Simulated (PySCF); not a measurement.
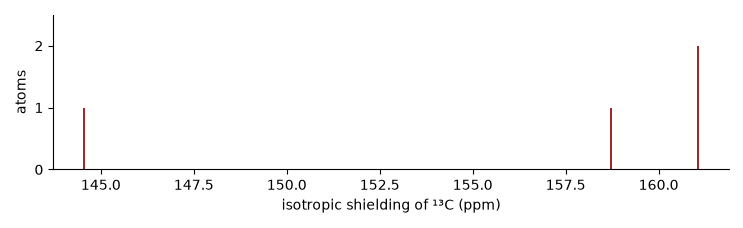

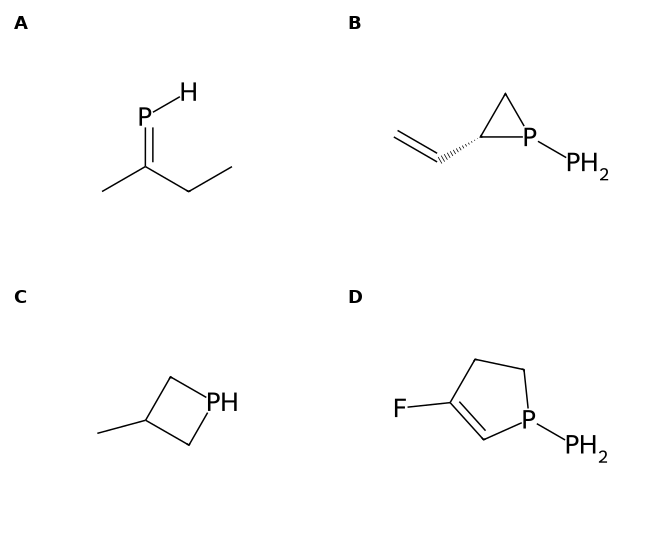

The sticks are computed shieldings of one of the molecules, for one fixed geometry (GFN2-xTB) with near-equal lines merged to their mean. Low shielding means a high chemical shift. Method: GIAO PBE0/pcSseg-1 NMR shielding, non-relativistic, gas phase (PySCF 2.14.0).

> Match the spectrum to a structure.

C, `CC1CPC1`. Its 4 C atoms give lines at 144.5, 158.7, 161.1 (2 atoms) ppm.

The geometry is semi-empirical. Around P such bond lengths and angles can be off by a tenth of an ångström or more and by several degrees, and values that hang on the shape move with them.

Time and hardware: 4 timed runs behind this (PBE0/pcSseg-1 NMR shielding; inputs of 14 atoms) took 49 to 81 s of wall time each, on one thread (processor not recorded).
